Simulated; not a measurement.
# Rh(110): dipole of the cell against applied field, fitted and tested on a withheld row

System: Rh(110), 5 Rh in the cell. Cell as run: a = 3.800, b = 2.687, c = 23.374 Å, angles 90.0, 90.0, 90.0°, 5 atoms. From the study “How Rh(110) screens a field”.

Method: plane-wave DFT, r2SCAN, built-in PAW; screening of a field by a metal slab. The program's warnings: xc potential rough in thin density. The atoms are held at bulk positions with the tabulated experimental lattice constant.

The table, with one value held back:

| applied field (V/Å) | dipole of the cell (e·Å) |
| --- | --- |
| -0.2 | -0.0959 |
| -0.1 | -0.0479 |
| -0.05 | -0.0240 |
| 0 | 0.0000 |
| 0.05 | ? |
| 0.1 | 0.0479 |
| 0.2 | 0.0959 |
| 0.4 | 0.1920 |

Choose a law, fit it, and give the withheld dipole of the cell (applied field = 0.05 V/Å).

**Law.** In a weak field the induced dipole is proportional to the field, so the points should lie on a straight line whose intercept is the permanent dipole. In symbols, p = c0 + c1 F, with dipole of the cell in e·Å.

**Fit.** Least squares on 7 rows: the means are 0.05 for F and 0.024 for the value; the sums about the means are Sxx = 0.245 and Sxy = 0.11754. So c1 = Sxy/Sxx = 0.479755 and c0 = 0.024 − c1 × 0.05 = 1.2245e-5.

```
applied field (V/Å)  computed       fit  computed − fit
               -0.2   -0.0959  -0.09594         0.00004
               -0.1   -0.0479  -0.04796         0.00006
              -0.05   -0.0240  -0.02398        -0.00002
                  0    0.0000   0.00001        -0.00001
                0.1    0.0479   0.04799        -0.00009
                0.2    0.0959   0.09596        -0.00006
                0.4    0.1920   0.19191         0.00009
```

The slope, 0.48 e Å²/V, is the response of the cell; times 14.40 eV Å it is a polarisability volume α of 6.91 Å³. Over the cell's area of 10.21 Å², 4πα/A = 8.5 Å, which in a slab model is d (1 − 1/ε).

**Prediction.** At applied field = 0.05 V/Å the law predicts 0.02400 e·Å. The computed value is 0.0240 e·Å, within one unit of its last digit of the prediction. The row lies between fitted rows, so this is an interpolation. The miss is of the size of the rounding of the printed values.

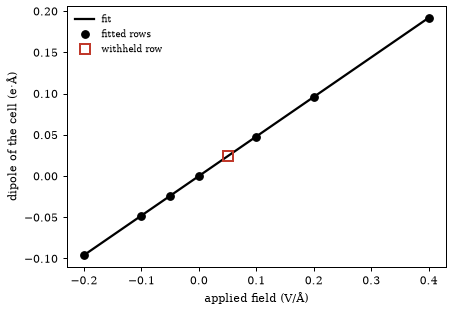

The rows, the fitted law and the withheld row.

Wall times in the study that this comes from, which may hold more runs than are used here (SCF, r2SCAN, Rh, 5 atoms, k-mesh 14×18×1, cutoff 500 eV): 8 runs, 69 s to 1.7 min each, on 4 threads of Arm Neoverse V1, shared host.

[Logs are printed without paths, hosts, clocks, repeated set-up lines and the standing remarks that a program may print on its own settings, such as how far it seeks lower states.]

[Hosts, paths, dates, database ids (printed as entryN), source tags and the programs' standing remarks are cut or masked in the printed files.]

[Maps of the electrostatic potential energy from the program leave out the sawtooth potential of an applied field or a dipole correction, so their vacuum need not be flat; planar profiles and work functions include it.]
